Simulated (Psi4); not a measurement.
**Run report: CH₅Si, single-point calculation**

System: CH₅Si, multiplicity 2.
Method: PBE0/def2-SVP, UKS, dispersion D4 (Psi4 1.11).

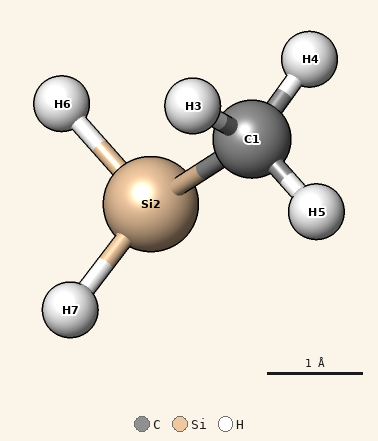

**Figure 1.** The structure as given in the input (ball-and-stick view, seen at a tilt; atoms are numbered from 1 in the order of the input). Bond lengths as drawn: C–H 1.09 Å, C–Si 1.88 Å and H–Si 1.49 Å.

Summary

- outcome: converged
- total energy: −330.258892 hartree
- dispersion energy: −0.002872 hartree
- basis functions: 57
- ⟨S²⟩: 0.752
- dipole moment: 0.83 D
- hardware: 1 thread of Intel Xeon @ 2.50GHz (Skylake/Cascade Lake), 96 GiB of memory available, shared host
- wall time: 9.6 s
- peak memory: 0.45 GiB

Input file (ch5si.in)
```
memory 1600 MB

molecule {
  0 2
  C
  Si 1 R2
  H 1 R3 2 A3
  H 1 R4 3 A4 2 D4
  H 1 R5 3 A5 4 D5
  H 2 R6 1 A6 3 D6
  H 2 R7 6 A7 1 D7

  R2 = 1.882326
  R3 = 1.09217
  A3 = 110.64789
  R4 = 1.092171
  A4 = 108.09237
  D4 = 121.72141
  R5 = 1.092241
  A5 = 108.09993
  D5 = 116.52869
  R6 = 1.493023
  A6 = 109.65366
  D6 = 58.39808
  R7 = 1.493352
  A7 = 106.34385
  D7 = 118.39316
  symmetry c1
}

set basis def2-SVP
set reference uks

e, wfn = energy('pbe0-d4', return_wfn=True)
```

Run as:
```bash
psi4 ch5si.in ch5si.out -n 1
```

What the program printed
```
Psi4 1.11 release

   => Loading Basis Set <=

    Name: DEF2-SVP
    Role: ORBITAL
    Keyword: BASIS

   => PBE0-D4(BJ,EEQ)ATM: Empirical Dispersion <=

        a1 =       0.400856
        a2 =       5.029288
       alp =      16.000000
        s6 =       1.000000
        s8 =       1.200655
        s9 =       1.000000
        ga =       3.000000
        gc =       2.000000
        wf =       6.000000

         ---------------------------------------------------------
                                   SCF
                              UKS Reference
                        1 Threads,   1525 MiB Core
         ---------------------------------------------------------

  ==> Geometry <==

    Molecular point group: c1
    Full point group: C1

    Geometry (in Angstrom), charge = 0, multiplicity = 2:

       Center              X                  Y                   Z               Mass
    ------------   -----------------  -----------------  -----------------  -----------------
         C            0.000110737604    -0.033245569376    -1.250424442830    12.000000000000
         SI           0.000110737604    -0.033245569376     0.631901557170    27.976926534650
         H            0.000110737604     0.988769028411    -1.635549709218     1.007825032230
         H           -0.882972679809    -0.543115418460    -1.641619928651     1.007825032230
         H            0.882941136135    -0.543422806907    -1.641985518288     1.007825032230
         H           -1.197429924224     0.703541680676     1.134055507628     1.007825032230
         H            1.192958153305     0.712964044970     1.132287858158     1.007825032230

  Running in c1 symmetry.

  Rotational constants: A =      2.40455  B =      0.38944  C =      0.37314 [cm^-1]
  Rotational constants: A =  72086.56510  B =  11675.11818  C =  11186.46331 [MHz]
  Nuclear repulsion =   55.580291384988257

  Charge       = 0
  Multiplicity = 2
  Electrons    = 25
  Nalpha       = 13
  Nbeta        = 12

  ==> Algorithm <==

  SCF Algorithm Type is DF.
  DIIS enabled.
  MOM disabled.
  Fractional occupation disabled.
  Guess Type is SAD.
  Energy threshold   = 1.00e-06
  Density threshold  = 1.00e-06
  Integral threshold = 1.00e-12

  ==> Primary Basis <==

  Basis Set: DEF2-SVP
    Blend: DEF2-SVP
    Number of shells: 29
    Number of basis functions: 57
    Number of Cartesian functions: 59
    Spherical Harmonics?: true
    Max angular momentum: 2

  ==> DFT Potential <==

   => LibXC <=

    Version 7.1.2

   => Composite Functional: PBE0-D4BJEEQATM <=

    PBE0-d4bjeeqatm Hyb-GGA Exchange-Correlation Functional

    Deriv               =              1
    GGA                 =           TRUE
    Meta                =          FALSE

    Exchange Hybrid     =           TRUE
    MP2 Hybrid          =          FALSE

   => Exchange Functionals <=

    0.7500   Perdew, Burke & Ernzerhof

   => Exact (HF) Exchange <=

    0.2500               HF

   => Correlation Functionals <=

    1.0000   Perdew, Burke & Ernzerhof

   => LibXC Density Thresholds  <==

    XC_HYB_GGA_XC_PBEH:  1.00E-15

   => Molecular Quadrature <=

    Radial Scheme          =       TREUTLER
    Pruning Scheme         =           NONE
    Nuclear Scheme         =       TREUTLER

    Blocking Scheme        =         OCTREE
    BS radius alpha        =              1
    Pruning alpha          =              1
    Radial Points          =             75
    Spherical Points       =            302
    Total Points           =         151988
    Total Blocks           =           1204
    Max Points             =            256
    Max Functions          =             57
    Weights Tolerance      =       1.00E-15

   => Loading Basis Set <=

    Name: (DEF2-SVP AUX)
    Role: JKFIT
    Keyword: DF_BASIS_SCF

  ==> Integral Setup <==

  DFHelper Memory: AOs need 0.008 GiB; user supplied 0.892 GiB.
  SCF_SUBTYPE=INCORE selected. In-core MEM_DF algorithm will be used.
  Using in-core AOs.

  ==> MemDFJK: Density-Fitted J/K Matrices <==

    J tasked:                   Yes
    K tasked:                   Yes
    wK tasked:                   No
    Memory [MiB]:               913
    Algorithm:                 Core
    Schwarz Cutoff:           1E-12
    Mask sparsity (%):       0.0616
    Fitting Condition:        1E-10

   => Auxiliary Basis Set <=

  Basis Set: (DEF2-SVP AUX)
    Blend: DEF2-UNIVERSAL-JKFIT
    Number of shells: 93
    Number of basis functions: 293
    Number of Cartesian functions: 344
    Spherical Harmonics?: true
    Max angular momentum: 4

  Cached 100.0% of DFT collocation blocks in 0.226 [GiB].

  Minimum eigenvalue in the overlap matrix is 1.1430122834E-02.
  Reciprocal condition number of the overlap matrix is 2.1882967202E-03.
    Using symmetric orthogonalization.

  ==> Pre-Iterations <==

  SCF Guess: Superposition of Atomic Densities via on-the-fly atomic UHF (no occupation information).

   -------------------------
    Irrep   Nso     Nmo
   -------------------------
     A         57      57
   -------------------------
    Total      57      57
   -------------------------

  ==> Iterations <==

                           Total Energy        Delta E     RMS |[F,P]|

   @DF-UKS iter SAD:  -329.78048547993023   -3.29780e+02   0.00000e+00
   @DF-UKS iter   1:  -330.07418879998409   -2.93703e-01   1.01917e-02 DIIS/ADIIS
   @DF-UKS iter   2:  -330.00674104529321    6.74478e-02   1.12250e-02 DIIS/ADIIS
   @DF-UKS iter   3:  -330.25794384363275   -2.51203e-01   6.16278e-04 DIIS/ADIIS
   @DF-UKS iter   4:  -330.25883620803302   -8.92364e-04   1.40679e-04 DIIS/ADIIS
   @DF-UKS iter   5:  -330.25888898581599   -5.27778e-05   3.30628e-05 DIIS
   @DF-UKS iter   6:  -330.25889153102690   -2.54521e-06   5.31998e-06 DIIS
   @DF-UKS iter   7:  -330.25889164217728   -1.11150e-07   1.22233e-06 DIIS
   @DF-UKS iter   8:  -330.25889164924416   -7.06689e-09   4.73958e-07 DIIS
  Energy and wave function converged.

  ==> Post-Iterations <==

   Electrons on quadrature grid:
      Nalpha   =   12.9999990862 ; deviation = -9.138e-07
      Nbeta    =   12.0000022406 ; deviation = 2.241e-06
      Ntotal   =   25.0000013268 ; deviation = 1.327e-06

   @Spin Contamination Metric:   1.878112406E-03
   @S^2 Expected:                7.500000000E-01
   @S^2 Observed:                7.518781124E-01
   @S   Expected:                5.000000000E-01
   @S   Observed:                5.000000000E-01

    Orbital Energies [Eh]
    ---------------------

    Alpha Occupied:

       1A    -66.236989     2A    -10.227736     3A     -5.331666
       4A     -3.672716     5A     -3.666919     6A     -3.666593
       7A     -0.719413     8A     -0.524018     9A     -0.426402
      10A     -0.425794    11A     -0.344647    12A     -0.342486
      13A     -0.224236

    Alpha Virtual:

      14A      0.042279    15A      0.066054    16A      0.101312
      17A      0.125012    18A      0.135589    19A      0.135833
      20A      0.212434    21A      0.329670    22A      0.366559
      23A      0.381306    24A      0.383043    25A      0.410316
      26A      0.519943    27A      0.542037    28A      0.553853
      29A      0.603315    30A      0.608339    31A      0.634822
      32A      0.682261    33A      0.690474    34A      0.698102
      35A      0.858426    36A      0.910236    37A      0.915458
      38A      1.226658    39A      1.236963    40A      1.461526
      41A      1.538683    42A      1.570498    43A      1.612218
      44A      1.704904    45A      1.760077    46A      1.764435
      47A      1.847470    48A      1.970902    49A      1.973661
      50A      2.051050    51A      2.188365    52A      2.268961
      53A      2.440869    54A      2.448065    55A      2.707171
      56A      2.931495    57A      2.935416

    Beta Occupied:

       1A    -66.233519     2A    -10.227213     3A     -5.326935
       4A     -3.664171     5A     -3.663861     6A     -3.661440
       7A     -0.715677     8A     -0.502184     9A     -0.424816
      10A     -0.419416    11A     -0.337576    12A     -0.336351

    Beta Virtual:

      13A     -0.081314    14A      0.056760    15A      0.091004
      16A      0.113089    17A      0.135681    18A      0.137522
      19A      0.140519    20A      0.232950    21A      0.333278
      22A      0.381691    23A      0.399728    24A      0.402979
      25A      0.447159    26A      0.536396    27A      0.563663
      28A      0.580119    29A      0.619829    30A      0.620592
      31A      0.653413    32A      0.684289    33A      0.691539
      34A      0.705293    35A      0.864693    36A      0.922192
      37A      0.928442    38A      1.228550    39A      1.242703
      40A      1.468148    41A      1.540256    42A      1.578382
      43A      1.619453    44A      1.711706    45A      1.762510
      46A      1.766149    47A      1.850415    48A      1.972960
      49A      1.977542    50A      2.057193    51A      2.196096
      52A      2.271702    53A      2.442151    54A      2.450358
      55A      2.709113    56A      2.933859    57A      2.936022

    Final Occupation by Irrep:
              A
    DOCC [    12 ]
    SOCC [     1 ]
    NA   [    13 ]
    NB   [    12 ]

  @DF-UKS Final Energy:  -330.25889164924416

   => Energetics <=

    Nuclear Repulsion Energy =             55.5802913849882572
    One-Electron Energy =                -565.3277589768462121
    Two-Electron Energy =                 200.6566294939651129
    DFT Exchange-Correlation Energy =     -21.1651818812579542
    Empirical Dispersion Energy =          -0.0028716700933359
    VV10 Nonlocal Energy =                  0.0000000000000000
    Total Energy =                       -330.2588916492441626

  UHF NO Occupations:
  HONO-2 :   11  A 1.9998455
  HONO-1 :   12  A 1.9993910
  HONO-0 :   13  A 1.0000000
  LUNO+0 :   14  A 0.0006090
  LUNO+1 :   15  A 0.0001545
  LUNO+2 :   16  A 0.0001435
  LUNO+3 :   17  A 0.0000287

Computation Completed

Properties will be evaluated at   0.000000,   0.000000,   0.000000 [a0]

Properties computed using the SCF density matrix

 Multipole Moments:

 ------------------------------------------------------------------------------------
     Multipole            Electronic (a.u.)      Nuclear  (a.u.)        Total (a.u.)
 ------------------------------------------------------------------------------------

 L = 1.  Multiply by 2.5417464519 to convert [e a0] to [Debye]
 Dipole X            :          0.0037927           -0.0041155           -0.0003228
 Dipole Y            :         -1.3027064            1.2355505           -0.0671560
 Dipole Z            :          2.1544422           -2.4731538           -0.3187116
 Magnitude           :                                                    0.3257102

 ------------------------------------------------------------------------------------

	total time  =          7 seconds =       0.12 minutes

    Psi4 run time: 0:00:07.88
```
